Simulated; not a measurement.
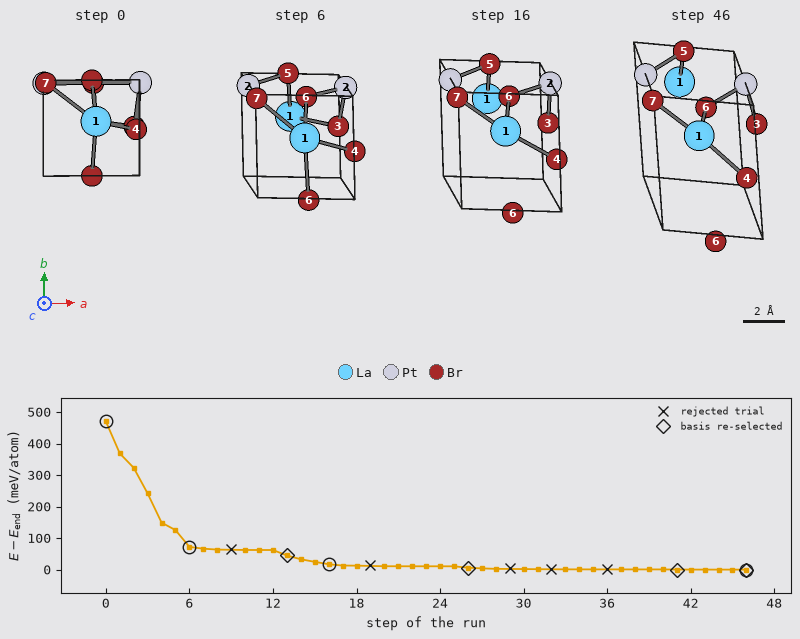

Frames of a relaxation of crystalline LaPtBr₅ (built on the MgPPd5-123 type type), marked on the history of the run. A ball-and-stick model of the cell of the calculation, seen along the c axis.

Case: shaken.

Level of theory: DFT, PBEsol, plane waves, PAW.

The input:
```yaml
crystal:
  lattice:
    - [4.7309563145, 0.0149758584, 0.044785921]
    - [0.0149758584, 4.7020963014, -0.0083330396]
    - [0.0731722072, -0.0136147005, 7.5963653353]
  atoms:
    - { symbol: La, position: [0.5473201519, 0.5691004209, 0.0042634445] }
    - { symbol: Pt, position: [0.0081865211, -0.0288156723, 0.5071089083] }
    - { symbol: Br, position: [-0.054164859, 0.512145624, 0.2684607635] }
    - { symbol: Br, position: [-0.0346822263, 0.4825102882, 0.7161046848] }
    - { symbol: Br, position: [0.5199139496, -0.0311645758, 0.2967136242] }
    - { symbol: Br, position: [0.5049753986, -0.0007807987, 0.6996833466] }
    - { symbol: Br, position: [0.0251519612, -0.0247488848, -0.0344424133] }
kpoints:
  mp_grid: { grid: [4, 4, 2] }
hamiltonian:
  xc: pbesol
scf:
  occupations: { method: fermi_dirac, width: 0.05 }
relax:
  f_tol: 0.01
  cell: {}
  max_steps: 120
```

Command:
```bash
dft run input.yaml --threads 4 --pin off --max-ram 4608MiB --backend cpu --events-out ev --progress --plain --runs-dir out
```

### Describe the path.

After 37 accepted moves (46 points after the start) the energy has fallen by 470 meV per atom. Largest force component: 1.6 eV/Å at the start, 0.0053 eV/Å at the end. The pressure goes from 3.84 to 0.00 GPa. The line search rejected the trial steps at points 9, 19, 29, 32, 36 of the run, counted from 0. At 4 points the geometry stayed and the basis and grid were re-selected for the new cell (energy shift of 17.3 meV per atom at most each time). La1 moves most relative to the cell: 1.49 Å along [−2 3 −1]. Largest moves by element: La 1.49 Å, Br 1.21 Å, Pt 0.08 Å. The volume changes by +32.7 %, with a 4.731 → 4.989 Å (+5.4 %), b 4.702 → 6.809 Å (+44.8 %), c 7.597 → 8.216 Å (+8.1 %), α 90.2° → 123.2°, β 88.9° → 74.1°, γ 89.6° → 100.9°. Among the contacts that change: La1–Br5 3.600 → 6.616 Å, La1–Br7 3.589 → 6.454 Å, Pt2–Br4 2.804 → 5.511 Å, La1–Br3 2.792 → 5.204 Å. Near contacts open, among them: La1–Br3 (2.79 → 5.20 Å), La1–Br5 (3.60 → 6.62 Å), La1–Br6 (3.54 → 5.35 Å), La1–Br7 (3.59 → 6.45 Å). Bond angles that change, for instance: Br4–Pt2–Br6 68.0° → 92.3°, La1–Br5–Pt2 116.6° → 93.1°, Br4–Pt2–Br5 110.7° → 88.4°. The space group stays P1 (No. 1). Energy changes below include the shifts from bases selected anew. From step 0 to 6: Br5 moves most (0.64 Å), volume +8.1 %, energy −398 meV per atom. From step 6 to 16: La1 moves most (0.60 Å), volume +15.2 %, energy −55.0 meV per atom. From step 16 to 46: Br atoms move most (0.57 Å), volume +6.6 %, energy −17.1 meV per atom.

The PBEsol relaxation behind this (7 atoms in its input) took 2.8 min (wall time) on 4 threads of Arm Neoverse V1, with a peak memory of 0.62 GiB. The host was shared, so the time is rough. The program was a development build.
